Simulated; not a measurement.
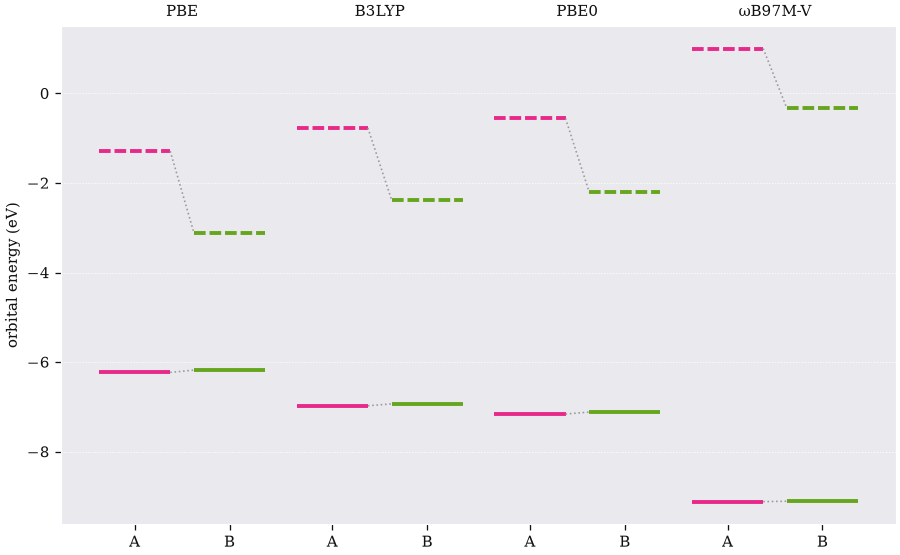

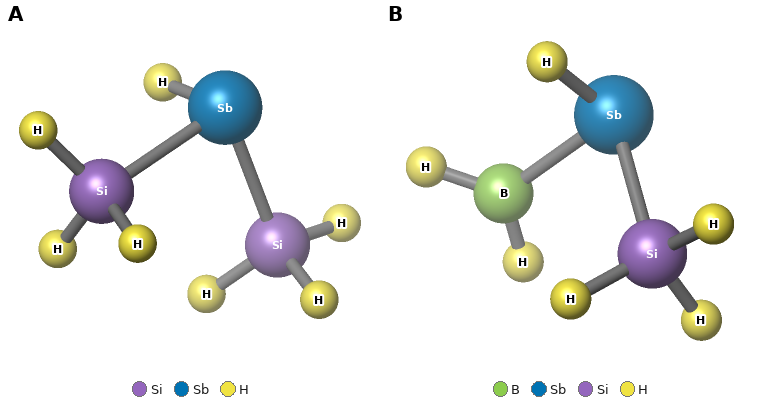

One change: A, Si₂SbH₇ (SMILES [SiH3][SbH][SiH3]), becomes B, BSiSbH₆ (SMILES [BH2][SbH][SiH3]). SiH₃ on Sb is replaced by BH₂. HOMO (solid) and LUMO (dashed) computed in def2-TZVPP at PBE0-D4/def2-TZVP geometries, both minima by their frequencies, gas phase. Empty levels above zero depend strongly on the basis.

What does the change do to HOMO and LUMO?

PBE: the HOMO rises by 0.05 eV, the LUMO falls by 1.83 eV, and the separation goes from 4.94 to 3.06 eV. B3LYP: the HOMO rises by 0.04 eV, the LUMO falls by 1.61 eV, and the separation goes from 6.20 to 4.55 eV. PBE0: the HOMO rises by 0.04 eV, the LUMO falls by 1.65 eV, and the separation goes from 6.60 to 4.91 eV. ωB97M-V: the HOMO hardly moves, the LUMO falls by 1.34 eV, and the separation goes from 10.12 to 8.77 eV.

Do the functionals agree on the effect?

They agree on the direction for both levels; the HOMO shift lies between 0.01 and 0.05 eV and the LUMO shift between −1.83 and −1.34 eV, while the separations themselves differ by up to 5.7 eV between functionals.

Caveats: core potentials past krypton; spin-orbit coupling is left out, and with Sb it can shift these values.
